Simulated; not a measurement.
# A ladder of settings on Al55 Mackay icosahedron (55 atoms)

Aim: see how far forces and energy of Al55 Mackay icosahedron (55 atoms) move when the settings change, and what each change costs. A setting counts as converged where the r.m.s. difference of forces stays under 1 % of the r.m.s. force.

Main program and level: unnamed code; Kohn-Sham DFT, PBE, PAW (set soft_2), plane waves.

### 1. Starting point

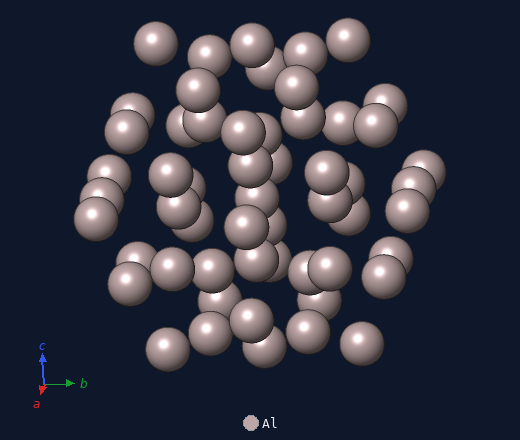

The starting structure, seen slightly off an axis (aluminium light grey).

The cell holds 55 atoms: 55 Al. Its edges and angles: a = 21.744 Å, b = 21.744 Å, c = 21.744 Å, α = 90.0°, β = 90.0°, γ = 90.0°. It derives from Al. Mackay icosahedron of 55 atoms at a = 4.05 Å, 12 Å of vacuum; every coordinate displaced by a Gaussian of 0.05 Å. Vacuum lies along a, b and c.

What the set-up can't give: The main run has no spin polarisation, so any moments at edges, vacancies or dangling bonds can't form in it. The electron count is odd and the run has no spin polarisation, so levels at the top are partly filled by construction.

### 2. Plane-wave single point

The first run fixes the reference, at a cutoff of 420 eV.

Input file input.yaml:

```yaml
crystal:
  lattice:
    - [21.74432, 0.0, 0.0]
    - [0.0, 21.74432, 0.0]
    - [0.0, 0.0, 21.74432]
  atoms:
    - { symbol: Al, position: [0.50348, 0.49805, 0.49666] }
    - { symbol: Al, position: [0.61, 0.50197, 0.42807] }
    - { symbol: Al, position: [0.61179, 0.49928, 0.56723] }
    - { symbol: Al, position: [0.38639, 0.49763, 0.43213] }
    - { symbol: Al, position: [0.39073, 0.49661, 0.5656] }
    - { symbol: Al, position: [0.42819, 0.61628, 0.49857] }
    - { symbol: Al, position: [0.5684, 0.60827, 0.50408] }
    - { symbol: Al, position: [0.42868, 0.3868, 0.49785] }
    - { symbol: Al, position: [0.56865, 0.38981, 0.50029] }
    - { symbol: Al, position: [0.50111, 0.42757, 0.61208] }
    - { symbol: Al, position: [0.50492, 0.56914, 0.61347] }
    - { symbol: Al, position: [0.49999, 0.4288, 0.39087] }
    - { symbol: Al, position: [0.50082, 0.56961, 0.38469] }
    - { symbol: Al, position: [0.72446, 0.50096, 0.36341] }
    - { symbol: Al, position: [0.7245, 0.49925, 0.5005] }
    - { symbol: Al, position: [0.72447, 0.50004, 0.63956] }
    - { symbol: Al, position: [0.27648, 0.49362, 0.35729] }
    - { symbol: Al, position: [0.27572, 0.50012, 0.50013] }
    - { symbol: Al, position: [0.27299, 0.5018, 0.63888] }
    - { symbol: Al, position: [0.36042, 0.72784, 0.49823] }
    - { symbol: Al, position: [0.5016, 0.72396, 0.50368] }
    - { symbol: Al, position: [0.64546, 0.72565, 0.50175] }
    - { symbol: Al, position: [0.36207, 0.27481, 0.50344] }
    - { symbol: Al, position: [0.49731, 0.27388, 0.49805] }
    - { symbol: Al, position: [0.63958, 0.27619, 0.49999] }
    - { symbol: Al, position: [0.49726, 0.36123, 0.72519] }
    - { symbol: Al, position: [0.49845, 0.4997, 0.7199] }
    - { symbol: Al, position: [0.50174, 0.63859, 0.72419] }
    - { symbol: Al, position: [0.49551, 0.35977, 0.27575] }
    - { symbol: Al, position: [0.50072, 0.49956, 0.27851] }
    - { symbol: Al, position: [0.50305, 0.64034, 0.27857] }
    - { symbol: Al, position: [0.60768, 0.4283, 0.6787] }
    - { symbol: Al, position: [0.6077, 0.57035, 0.67926] }
    - { symbol: Al, position: [0.6061, 0.43134, 0.32077] }
    - { symbol: Al, position: [0.6108, 0.57247, 0.32054] }
    - { symbol: Al, position: [0.38874, 0.42864, 0.68113] }
    - { symbol: Al, position: [0.39128, 0.56709, 0.68215] }
    - { symbol: Al, position: [0.38507, 0.42867, 0.32137] }
    - { symbol: Al, position: [0.38693, 0.57201, 0.32004] }
    - { symbol: Al, position: [0.6803, 0.61351, 0.42724] }
    - { symbol: Al, position: [0.68184, 0.61469, 0.56868] }
    - { symbol: Al, position: [0.31854, 0.61297, 0.43153] }
    - { symbol: Al, position: [0.31771, 0.61115, 0.56433] }
    - { symbol: Al, position: [0.68401, 0.38666, 0.43286] }
    - { symbol: Al, position: [0.6824, 0.38969, 0.57118] }
    - { symbol: Al, position: [0.31835, 0.38736, 0.42772] }
    - { symbol: Al, position: [0.32075, 0.38809, 0.56719] }
    - { symbol: Al, position: [0.43374, 0.68266, 0.61266] }
    - { symbol: Al, position: [0.56712, 0.67868, 0.61187] }
    - { symbol: Al, position: [0.4286, 0.31756, 0.60724] }
    - { symbol: Al, position: [0.56706, 0.31953, 0.61131] }
    - { symbol: Al, position: [0.43084, 0.68122, 0.38739] }
    - { symbol: Al, position: [0.56814, 0.68116, 0.38955] }
    - { symbol: Al, position: [0.43137, 0.31658, 0.38929] }
    - { symbol: Al, position: [0.57043, 0.31535, 0.38899] }
kpoints:
  mp_grid: { grid: [1, 1, 1] }
hamiltonian:
  xc: pbe
scf:
  occupations: { method: fermi_dirac, width: 0.1 }
output:
  forces: true
  populations: true
  dos:
    method: { smearing: { sigma: 0.1 } }
    de: 0.1
    projected: { site_lists: { Al: [Al] } }
  eigenvalues: true
  write_density: true
  write_potential: true
  volumetric_format: npy
  elf: true
```

Launch:

```bash
dft run input.yaml --threads 4 --pin off --max-ram 8192MiB --backend cpu --events-out ev --progress --plain --runs-dir out
```

Numbers of over 12 decimals in the logs are rounded to 6 here.

The log of the run:

```text
Engine: dft, aarch64-unknown-linux-gnu
Pseudopotentials: kind: paw
Pseudopotential: Al, paw, valence charge 3, recommended cutoff 420 eV (normal), Al.paw
[... 5 lines on functional and potentials left out ...]
Crystal: 55 atoms, lattice volume = 10281.050 Å³
Basis set: ecut = 420 eV, 200693 PW (Γ), exchange–correlation on 300×300×300 points (8 copies of the dense FFT grid, shifted against one another)
Bands: 138, of which v1, the nominal top of the filled ones, is band 83 counted from 1 (82 counted from 0)
Symmetry: 1 space group operations
Space group: P1 (ITA 1), of the structure as read, at distance tolerance 2.2e-4 Å
k-points: 1
[... 3 lines on functional and potentials left out ...]
Initial density: superposition of atomic densities (neutral atoms: chi_scale 0, normalization atom), corrected by the library's trained network
Initial wavefunctions: pseudopotential atomic-orbital guess
Functional: x = pbe(κ = 0.804, μ = 0.219515), c = pbe(β = 0.066725)
SCF iter   1: F=—  HF=-29526.871247 eV  |F-HF|=—  |Δ(HF+E_count)|=         —  Δρ=1.18e-3  dr2=5.61e-1  ethr=1.77e-3  ⟨swp⟩=10.0  Hψ=925  notcnv=0
preconditioner: auto → LDOS  [metal: Δε(μ)=0.131 eV  Ē_g=5.176 eV  σ=0.100 eV  W_gap=0.31  n_scr=460 (ndim 8)  ℏωp=4.7 eV  f_vac=0.771  D(μ)=52.49/eV (n_scr^D=170)  β→1.0]
SCF iter   2: F=—  HF=-29526.789759 eV  |F-HF|=—  |Δ(HF+E_count)|=   8.15e-2  Δρ=4.52e-4  dr2=6.67e-2  ethr=3.40e-4  ⟨swp⟩=3.0  Hψ=297  notcnv=0
SCF iter   3: F=—  HF=-29526.792530 eV  |F-HF|=—  |Δ(HF+E_count)|=   2.77e-3  Δρ=1.88e-4  dr2=1.73e-2  ethr=4.04e-5  ⟨swp⟩=2.0  Hψ=219  notcnv=0
SCF iter   4: F=—  HF=-29526.791510 eV  |F-HF|=—  |Δ(HF+E_count)|=   1.02e-3  Δρ=4.61e-5  dr2=1.08e-3  ethr=1.05e-5  ⟨swp⟩=2.0  Hψ=205  notcnv=0
SCF iter   5: F=—  HF=-29526.791634 eV  |F-HF|=—  |Δ(HF+E_count)|=   1.24e-4  Δρ=1.30e-5  dr2=1.31e-4  ethr=6.55e-7  ⟨swp⟩=3.0  Hψ=225  notcnv=0
SCF iter   6: F=—  HF=-29526.791680 eV  |F-HF|=—  |Δ(HF+E_count)|=   4.59e-5  Δρ=4.28e-6  dr2=1.58e-5  ethr=7.93e-8  ⟨swp⟩=2.0  Hψ=156  notcnv=0
SCF iter   7: F=—  HF=-29526.791997 eV  |F-HF|=—  |Δ(HF+E_count)|=   3.17e-4  Δρ=1.70e-6  dr2=1.50e-6  ethr=9.55e-9  ⟨swp⟩=4.0  Hψ=298  notcnv=0
SCF iter   8: F=—  HF=-29526.791998 eV  |F-HF|=—  |Δ(HF+E_count)|=   1.23e-6  Δρ=5.83e-7  dr2=1.46e-7  ethr=9.09e-10  ⟨swp⟩=2.0  Hψ=220  notcnv=0
SCF iter   9: F=-29526.791999 eV  HF=-29526.791999 eV  |F-HF|=5.46e-8  |Δ(HF+E_count)|=   4.79e-7  Δρ=1.91e-7  dr2=1.97e-8  ethr=6.06e-11  ⟨swp⟩=24.0  Hψ=1180  notcnv=0
SCF 1 converged in 9 iterations: F = -29526.791999 eV  dr2 = 1.97e-8
  greatest PAW one-centre occupation: 0.550 electrons in one spin orbital (limit 2), on the Al atom at site 18 (counted from 0), in its partial waves of l = 0
WARN: The output density's exchange-correlation potential varies sharply where the density is thin. Do not read a vacuum level from v_tot or v_xc, or from such a field of the output density. On a cell that repeats whose density bears no net charge and no dipole along the vacuum's axis use v_es (v_loc + v_h of the components); [...]
SCF converged after 9 iterations
Free energy (F): -29526.791999 eV
Harris-Foulkes:  -29526.791999 eV  (|F-HF|=5.46e-8)
Internal energy: -29525.032524 eV  (E = F + TS)
E sigma→0 (E₀):  -29525.912261 eV
Entropy (-TS):   -1.759475 eV (-31.990 meV/atom)
Fermi energy:    -2.872317 eV
--- Per-component energies (eV) ---
  E_band       = -1092.849451
  E_kinetic    = 1080.619711
  E_local      = -28274.243106  (includes V_loc(G=0)·N_el)
  E_nonlocal   = 591.076700
  E_hartree    = 13581.643559
  E_xc         = -2086.773561
  E_vxc        = -1458.807072  (∫ρ·V_xc dr)
  E_paw        = -25694.702550  (= ΣΔE_a)
  E_vpaw       = -194.786731  (= ΣTr[D̂ρ^β])
  E_aug_tail   = -0.000107  (compensation charges beyond the density's cutoff)
  E_ewald      = 11277.346829
  E_smearing   = -1.759475  (= −TS)
  E_closure    = 0.000000  (closes the sum)
  Σ components = -29526.791999   (vs F -29526.791999, Δ=0.00e0)
--- Forces (eV/Å), atoms counted from 1 ---
  atom   1  Al    -0.48042526     0.25086235     0.27985442
  atom   2  Al    -0.11639245    -0.09584758     0.35037713
  atom   3  Al    -0.19462594     0.09938552    -0.04894486
  atom   4  Al     0.43276859     0.21447357     0.11661231
  atom   5  Al     0.27228349     0.25190397    -0.00219259
  atom   6  Al     0.54121520    -0.66979437     0.06526110
  atom   7  Al    -0.06496554     0.07220778    -0.32075228
  atom   8  Al     0.36105314     0.39878855    -0.03336118
  atom   9  Al    -0.07732309    -0.01008719    -0.00028897
  atom  10  Al    -0.29104716     0.34535942    -0.66109208
  atom  11  Al    -0.60272994    -0.36747196    -0.85100486
  atom  12  Al    -0.16518205     0.06192331     0.13299561
  atom  13  Al    -0.18692719    -0.27868988     0.83549941
  atom  14  Al    -0.54273299     0.03660062     0.32121111
[...]
atom  54  Al     0.07991407     0.22229115     0.06323630
  atom  55  Al    -0.18910784     0.29326950     0.20058961
  max |Σ_I F_I| component: 7.39e-5 eV/Å
--- Band table (eV) ---
  k-point 0: bands = ["-12.9036", "-11.9923", "-11.9515", "-11.8479", [... 122 levels ...], "-0.4238", "-0.3597", "-0.3406", "-0.3351", "-0.3226", "-0.2968", "-0.2802", "-0.2716", "-0.2083", "0.1152", "0.1281", "0.1390"]
--- Löwdin populations: 55 sites ---
  site symbol       q [e]
     0     Al      3.0375
     1     Al      2.9636
     2     Al      2.9611
[...]
54     Al      2.9604
  spilling = 0.017174 (of n_electrons = 165.000000)
```

The job ended after 66 s (4 threads of Arm Neoverse V1, shared host; peak memory 5.9 GiB).

The column dr2 measures how far the density is from self-consistency, as an energy; F and HF (Harris–Foulkes) agree once it is small.

The program notes that the exchange-correlation potential is rough where the density is thin.

The run gave:

- free energy: -29526.7920 eV
- free energy per atom: -536.8508 eV/atom
- SCF cycles: 9
- r.m.s. force component: 0.283 eV/Å
- longest force: 1.106 eV/Å
- Fermi energy: -2.872 eV
- levels partly filled by over 2 per cent: 20
- spilling of the projection: 0.01717

The r.m.s. force component of 0.28 eV/Å sets the scale for the differences below.

### 3. Support functions low

With localised support functions most steps grow linearly with size, though the diagonalisation grows faster unless the density matrix is cut; this run measures error and cost at this size.

This step: Kohn-Sham DFT, PBE, PAW (set soft_2), localised support functions (low).

input.yaml, the sections that differ from step 2:

```yaml
scf:
  occupations: { method: fermi_dirac, width: 0.1 }
  eigensolver: { kind: { support_functions: { accuracy: low } } }
  mixing: { beta: 0.2 }
  max_iter: 150
output:
  forces: true
  populations: true
  dos:
    method: { smearing: { sigma: 0.08 } }
    de: 0.1
    projected: { site_lists: { Al: [Al] } }
  eigenvalues: true
# crystal, kpoints, hamiltonian: as in step 2
```

The log of the run:

```text
Warning: scf.eigensolver.kind.support_functions: disabling space-group detection — the functions' gradient is summed over unrotated k-points, so no spatial operation reduces the k-mesh or symmetrises the density; time reversal is kept, so that k and −k are solved as one point where they differ and the mesh holds both, and exact exchange and, on two spinor components, a DFT+U term hold to it where the run has them: [...]
settings of this run that can trade accuracy for cost: scf.eigensolver.kind.support_functions; scf.eigensolver.kind.support_functions.accuracy: low [...]
Engine: dft, aarch64-unknown-linux-gnu
Pseudopotentials: kind: paw
Pseudopotential: Al, paw, valence charge 3, recommended cutoff 420 eV (normal), Al.paw
[... 5 lines on functional and potentials left out ...]
Crystal: 55 atoms, lattice volume = 10281.050 Å³
Basis set: ecut = 420 eV, 200693 PW (Γ), exchange–correlation on 300×300×300 points (8 copies of the dense FFT grid, shifted against one another)
Bands: 99, of which v1, the nominal top of the filled ones, is band 83 counted from 1 (82 counted from 0)
Symmetry: 1 space group operations
k-points: 1
[... 3 lines on functional and potentials left out ...]
Initial density: superposition of atomic densities (neutral atoms: chi_scale 0, normalization atom)
Initial wavefunctions: pseudopotential atomic-orbital guess
Functional: x = pbe(κ = 0.804, μ = 0.219515), c = pbe(β = 0.066725)
SCF iter   1: F=—  HF=-29520.822541 eV  |F-HF|=—  |Δ(HF+E_count)|=         —  Δρ=8.17e-3  dr2=8.85e1  ethr=1.00e-1
preconditioner: auto → LDOS  [metal: Δε(μ)=0.178 eV  Ē_g=4.067 eV  σ=0.100 eV  W_gap=0.36  n_scr=460 (ndim 8)  ℏωp=4.6 eV  f_vac=0.762  D(μ)=39.37/eV (n_scr^D=92)  β=0.2 kept]
SCF iter   2: F=—  HF=-29533.825873 eV  |F-HF|=—  |Δ(HF+E_count)|=    1.30e1  Δρ=7.46e-3  dr2=6.69e1  ethr=5.37e-2
SCF iter   3: F=—  HF=-29531.323727 eV  |F-HF|=—  |Δ(HF+E_count)|=    2.50e0  Δρ=5.94e-3  dr2=4.46e1  ethr=4.05e-2  κ⁻¹=1.0e0(r=1)
SCF iter   4: F=—  HF=-29526.753905 eV  |F-HF|=—  |Δ(HF+E_count)|=    4.57e0  Δρ=3.35e-3  dr2=3.42e0  ethr=2.70e-2  κ⁻¹=1.2e-4(r=2)
SCF iter   5: F=—  HF=-29526.852003 eV  |F-HF|=—  |Δ(HF+E_count)|=   9.81e-2  Δρ=9.26e-4  dr2=1.17e0  ethr=2.07e-3  κ⁻¹=2.2e-5(r=3)
SCF iter   6: F=—  HF=-29526.790077 eV  |F-HF|=—  |Δ(HF+E_count)|=   6.19e-2  Δρ=7.09e-4  dr2=1.87e-1  ethr=7.06e-4  κ⁻¹=8.7e-6(r=4)
SCF iter   7: F=—  HF=-29526.809068 eV  |F-HF|=—  |Δ(HF+E_count)|=   1.90e-2  Δρ=2.47e-4  dr2=2.51e-2  ethr=1.13e-4  κ⁻¹=7.6e-7(r=5)
SCF iter   8: F=—  HF=-29526.808583 eV  |F-HF|=—  |Δ(HF+E_count)|=   4.85e-4  Δρ=1.98e-4  dr2=8.38e-3  ethr=1.52e-5  κ⁻¹=7.7e-7(r=6)
SCF iter   9: F=—  HF=-29526.813753 eV  |F-HF|=—  |Δ(HF+E_count)|=   5.17e-3  Δρ=5.54e-5  dr2=1.27e-3  ethr=5.08e-6  κ⁻¹=1.3e-7(r=7)
[...]
WARN: output.eigenvalues: not made: the band table holds the support functions' own levels, none solved on their whole grid: all bands hold charge; raise scf.n_extra_bands. The run goes on to what it still can, and will not end as completed
SCF converged after 13 iterations
Stability not checked: this state was not tested for a lower state beside it, because the mixer in use, unlike msr1, does not test its closes by its own steps (another_mixer; see scf.mixing.algorithm and scf.lower_state_search)
Free energy (F): -29526.819297 eV
Harris-Foulkes:  -29526.819292 eV  (|F-HF|=5.35e-6)
Internal energy: -29525.062258 eV  (E = F + TS)
E sigma→0 (E₀):  -29525.940778 eV
Entropy (-TS):   -1.757039 eV (-31.946 meV/atom)
Fermi energy:    -2.871951 eV
--- Per-component energies (eV) ---
  E_band       = -1092.798226
  E_kinetic    = 1080.656540
  E_local      = -28274.476483  (includes V_loc(G=0)·N_el)
  E_nonlocal   = 591.047707
  E_softening  = 0.002672  (part of E_nonlocal)
  E_grid_corr  = -0.003485  (part of E_nonlocal)
  E_hartree    = 13581.900441
  E_xc         = -2086.798476
  E_vxc        = -1458.820255  (∫ρ·V_xc dr)
  E_paw        = -25694.735859  (= ΣΔE_a)
  E_vpaw       = -194.815937  (= ΣTr[D̂ρ^β])
  E_aug_tail   = -0.000107  (compensation charges beyond the density's cutoff)
  E_ewald      = 11277.346829
  E_smearing   = -1.757039  (= −TS)
  E_closure    = -0.000000  (closes the sum)
  E_support_correction = -0.002852  (second-order, or where that is not computed along the SCF)
  E_support_correction_error = 2.4e-7  (of E_support_correction; not in F)
  Σ components = -29526.819297   (vs F -29526.819297, Δ=0.00e0)
--- Forces (eV/Å), atoms counted from 1 ---
  atom   1  Al    -0.48084657     0.25107891     0.28011838
  atom   2  Al    -0.11661179    -0.09578332     0.34998088
  atom   3  Al    -0.19504869     0.09951749    -0.04902716
  atom   4  Al     0.43275504     0.21426162     0.11727359
  atom   5  Al     0.27231336     0.25154591    -0.00283586
  atom   6  Al     0.54130469    -0.66972857     0.06540561
  atom   7  Al    -0.06524360     0.07191444    -0.32032552
  atom   8  Al     0.36090684     0.39942129    -0.03338682
[...]
atom  13  Al    -0.18671129    -0.27893287     0.83543128
  atom  14  Al    -0.54315790     0.03671944     0.32183242
[...]
atom  54  Al     0.08015390     0.22266259     0.06320025
  atom  55  Al    -0.18926934     0.29383979     0.20093246
  max |Σ_I F_I| component: 5.94e-4 eV/Å
--- Band table (eV) ---
  k-point 0: bands = ["-12.9034", "-11.9919", "-11.9512", "-11.8476", [... 83 levels ...], "-2.7341", "-2.7157", "-2.6774", "-2.6366", "-2.6267", "-2.6004", "-2.5297", "-2.5208", "-2.3923", "-2.3845", "-2.3267", "-2.2244"]
--- Löwdin populations: 55 sites ---
  site symbol       q [e]
     0     Al      3.0375
     1     Al      2.9637
     2     Al      2.9611
[...]
54     Al      2.9603
  spilling = 0.017182 (of n_electrons = 165.000000)
settings of this run that can trade accuracy for cost: scf.eigensolver.kind.support_functions; scf.eigensolver.kind.support_functions.accuracy: low [...]
Error: the band table holds the support functions' own levels, none solved on their whole grid: all bands hold charge; raise scf.n_extra_bands
```

Wall time 2.5 min (4 threads); peak memory 7.2 GiB.

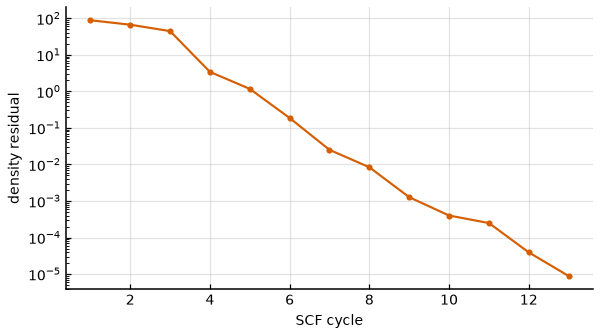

Residual by cycle in this run.

The run ended with an error.

After 13 cycles the residual stands at 8.8e-6.

The program's message: “Error: the band table holds the support functions' own levels, none solved on their whole grid: all bands hold charge; raise scf.n_extra_bands”

### 4. Cutoff 500 eV

The basis is enlarged, to see how much basis error the reference still holds. It goes from 420 to 500 eV.

This step: Kohn-Sham DFT, PBE, PAW (set soft_2), plane waves.

input.yaml, the sections that differ from step 3:

```yaml
scf:
  occupations: { method: fermi_dirac, width: 0.1 }
output:
  forces: true
  populations: intrinsic
  dos:
    method: { smearing: { sigma: 0.15 } }
    de: 0.1
    projected: { site_lists: { Al: [Al] } }
  eigenvalues: true
basis:
  ecutwfc: "500 eV"
# crystal, kpoints, hamiltonian: as in step 3
```

The log of the run:

```text
[...]
Crystal: 55 atoms, lattice volume = 10281.050 Å³
Basis set: ecut = 500 eV, 261003 PW (Γ), exchange–correlation on 320×320×320 points (8 copies of the dense FFT grid, shifted against one another)
Bands: 138, of which v1, the nominal top of the filled ones, is band 83 counted from 1 (82 counted from 0)
Symmetry: 1 space group operations
[...]
k-points: 1
[...]
SCF iter   1: F=—  HF=-29526.891070 eV  |F-HF|=—  |Δ(HF+E_count)|=         —  Δρ=1.18e-3  dr2=5.60e-1  ethr=1.77e-3  ⟨swp⟩=10.0  Hψ=926  notcnv=0
[...]
SCF iter   8: F=—  HF=-29526.811186 eV  |F-HF|=—  |Δ(HF+E_count)|=   1.15e-6  Δρ=5.55e-7  dr2=1.58e-7  ethr=9.08e-10  ⟨swp⟩=2.0  Hψ=220  notcnv=0
SCF iter   9: F=-29526.811187 eV  HF=-29526.811187 eV  |F-HF|=3.80e-8  |Δ(HF+E_count)|=   3.92e-7  Δρ=1.84e-7  dr2=1.57e-8  ethr=6.06e-11  ⟨swp⟩=17.0  Hψ=632  notcnv=0
SCF 1 converged in 9 iterations: F = -29526.811187 eV  dr2 = 1.57e-8
[...]
SCF converged after 9 iterations
the last check of whether an eigenvalue changes by more than its tolerance under the output density was not made (no_room)
Free energy (F): -29526.811187 eV
[...]
Internal energy: -29525.051835 eV  (E = F + TS)
E sigma→0 (E₀):  -29525.931511 eV
Entropy (-TS):   -1.759352 eV (-31.988 meV/atom)
Fermi energy:    -2.872403 eV
[...]
Σ components = -29526.811187   (vs F -29526.811187, Δ=0.00e0)
--- Forces (eV/Å), atoms counted from 1 ---
  atom   1  Al    -0.48078984     0.25093907     0.28005775
  atom   2  Al    -0.11626911    -0.09566104     0.35014600
  atom   3  Al    -0.19445377     0.09949298    -0.04886178
  atom   4  Al     0.43246246     0.21426345     0.11667501
[...]
atom  55  Al    -0.18920231     0.29352443     0.20091154
  max |Σ_I F_I| component: 6.35e-5 eV/Å
--- Band table (eV) ---
[...]
--- intrinsic populations: 55 sites ---
  site symbol       q [e]
     0     Al      3.0851
     1     Al      3.0064
     2     Al      3.0041
[...]
54     Al      3.0162
  spilling = -0.000000 (of n_electrons = 165.000000)
```

The job ended after 69 s (4 threads; peak memory 7.2 GiB).

Forces differ from the reference by 0.24 meV/Å r.m.s., 0.084 % of their size, well within a tolerance of 1 %; the energy by -0.35 meV/atom.

(Part 1 of 2 ends here.)

[Logs are printed without paths, hosts, clocks, repeated set-up lines and the standing remarks that a program may print on its own settings, such as how far it seeks lower states.]

[Hosts, paths, dates, database ids (printed as entryN), source tags and the programs' standing remarks are cut or masked in the printed files.]
